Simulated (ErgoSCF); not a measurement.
**C4H6O (SMILES C1=CCOC1) at HF/3-21G**

What is the vertical ionisation energy of C4H6O at HF/3-21G? 

Program for the calculation: ErgoSCF 3.8.

6 further runs of the same task are left out: 2 that didn't finish, 4 set aside as unsound or not needed.

**1. The molecule**

C4H6O: 11 atoms, total charge 0, spin state singlet. As SMILES, `C1=CCOC1`. The coordinates come from a PBE0-D4/def2-TZVP relaxation. This is one conformer, not always the lowest.

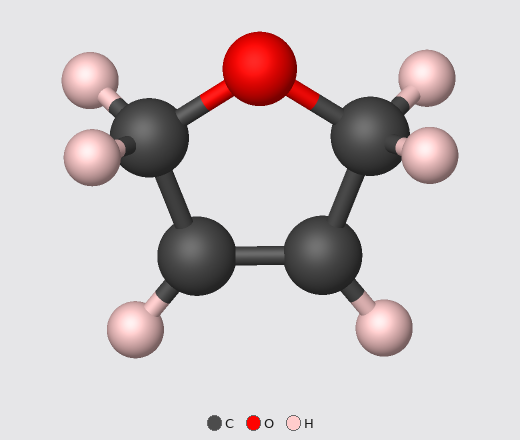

The structure, seen from a chosen angle (carbon dark grey, oxygen red, hydrogen pink).

**2. A single-point energy at HF/3-21G**

Input file molecule.xyz:

```xyz
11

C     -0.692190     0.810220    -0.313300
C     -0.773390     0.087710     0.792420
C      0.350430    -0.893240     0.834580
O      1.088760    -0.662530    -0.352970
C      0.493210     0.377260    -1.109790
H     -1.364890     1.599520    -0.622030
H     -1.525560     0.169840     1.565930
H     -0.004480    -1.933580     0.858000
H      0.998480    -0.749030     1.710800
H      1.216560     1.191520    -1.259010
H      0.213070     0.002290    -2.104640
```

Input file run.inp:

```
# C4H6O, HF
set_nthreads("env")
molecule "molecule.xyz"
basis = "3-21G"
scf.use_diagonalization = 1
tmpdir = "."
spin_polarization = 0
scf.max_number_of_iterations = 120
scf.output_mulliken_pop = 1
run "HF"
```

The basis set 3-21G is read from a file made from the Basis Set Exchange's data (not shown).

Command:

```console
$ ergo run.inp
```

The program printed:

```text
[...]
INSC SCF_general constructor, number of basis functions: 57
[...]
INSC Energy   1 =       -132.75837930215
[...]
INDE E_LUMO =          0.17597519283
[...]
INSC Energy  16 =       -228.50565050471  ( diff     -0.000000000007617 )
[...]
RESC CONVERGED after  16 iterations.
RESC FINAL ENERGY:       -228.50565050471
[...]
INSC SCF: dipole_moment_x [atomic units] =      -0.70772137
INSC SCF: dipole_moment_y [atomic units] =       0.42968055
INSC SCF: dipole_moment_z [atomic units] =       0.22879851
[...]
```

Wall time 7.2 s (1 thread of Intel Xeon 6975P-C (Granite Rapids), shared host); peak memory 0.43 GiB.

**3. The doublet cation, same level**

Input file run.inp:

```
# single point, C4H6O
set_nthreads("env")
molecule_inline
C   -1.30804953   1.53109390  -0.59205119
C   -1.46149529   0.16574788   1.49745678
C    0.66221673  -1.68797896   1.57712763
O    2.05745822  -1.25200025  -0.66701663
C    0.93203182   0.71291808  -2.09719916
H   -2.57926829   3.02265473  -1.17546634
H   -2.88289059   0.32095109   2.95917883
H   -0.00846597  -3.65393664   1.62138501
H    1.88685374  -1.41546156   3.23294345
H    2.29896521   2.25164647  -2.37918409
H    0.40264395   0.00432747  -3.97719319
EOF
tmpdir = "."
scf.use_diagonalization = 1
scf.output_mulliken_pop = 1
scf.max_number_of_iterations = 120
basis = "3-21G"
spin_polarization = 1
charge = 1
run "HF"
```

The basis set 3-21G is read from a file made from the Basis Set Exchange's data (not shown).

Command:

```console
$ ergo < run.inp
```

The program printed:

```text
[...]
INSC SCF_general constructor, number of basis functions: 57
[...]
INSC Energy   1 =       -130.32184389707
[...]
INDE E_LUMO =         -0.21606375432
[...]
INSC Energy  45 =       -228.19819865635  ( diff     -0.000000000005798 )
[...]
RESC CONVERGED after  45 iterations.
RESC FINAL ENERGY:       -228.19819865635
RESC FINAL <S2> =          0.76316893675
[...]
INSC SCF: dipole_moment_x [atomic units] =       0.31261180
INSC SCF: dipole_moment_y [atomic units] =      -0.19382951
INSC SCF: dipole_moment_z [atomic units] =      -0.10369646
[...]
```

Run time: 28 s. Hardware: 1 thread of Intel Xeon 6975P-C (Granite Rapids), shared host; peak memory 0.43 GiB.

**4. Results**

Level: HF/3-21G.

| quantity | value |
| --- | --- |
| singlet C4H6O: total energy | -228.50565 Eh |
| singlet C4H6O: dipole moment | 2.18 D |
| doublet cation: total energy | -228.19820 Eh |
| doublet cation: ⟨S²⟩ | 0.763 |
| vertical ionisation energy (to the doublet cation) | 8.366 eV |

**Reading.** The vertical ionisation energy comes to 8.37 eV (807 kJ/mol).
